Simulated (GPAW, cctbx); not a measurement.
# Structure factors of CaTiO₃ by PBE, LDA, revPBE and r²SCAN

CaTiO₃, cubic, space group Pm3̄m (No. 221), with a = 3.889 Å. The same cell was run with PBE, LDA, revPBE and r²SCAN in GPAW, and the bars show how far three structure factors of the conventional cell lie from those by PBE. The cell and the atoms were relaxed with PBE first. Core electrons are frozen as in free atoms, for r²SCAN as in those by PBE.

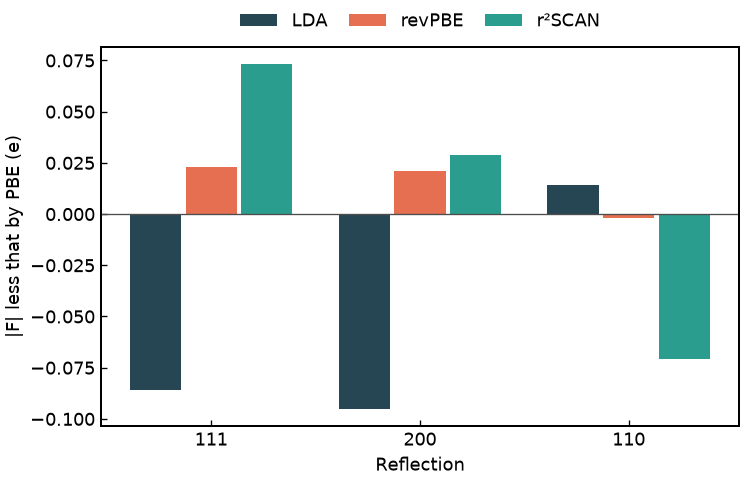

```
functional  F(111) (e)  F(200) (e)  F(110) (e)
       PBE      14.982      41.584      25.065
       LDA      14.896      41.489      25.079
    revPBE      15.005      41.605      25.063
    r²SCAN      15.055      41.613      24.994
```

The largest difference is −0.095 e, by LDA on 200. For comparison, bonding itself changes |F| of 200 by 0.451 e with PBE, so the choice of functional is a small correction to it.

Unless a measurement is named, the values are calculated.

What the underlying runs cost (CaTiO3), on shared hosts:

| program | run | level | atoms | k-mesh | cutoff | hardware | runs | wall time |
| --- | --- | --- | --- | --- | --- | --- | --- | --- |
| GPAW | SCF and density | PBE | 5 | 5×5×5 | 550 eV | 4 MPI ranks of Arm Neoverse V2 | 1 | 7.4 s |
| GPAW | SCF and density | LDA | 5 | 5×5×5 | 550 eV | 4 MPI ranks of Arm Neoverse V2 | 1 | 7.1 s |
| GPAW | SCF and density | revPBE | 5 | 5×5×5 | 550 eV | 4 MPI ranks of Arm Neoverse V2 | 1 | 7.5 s |
| cctbx | structure factors | – | – | – | – | 1 thread of Arm Neoverse V2 | 2 | 0.24 to 0.25 s each |
| GPAW | SCF and density | r2SCAN | 5 | 5×5×5 | 550 eV | 4 MPI ranks of Arm Neoverse V2 | 1 | 34 s |

Each time is that of one step. Some steps read the files of earlier runs, which need not all be listed here.
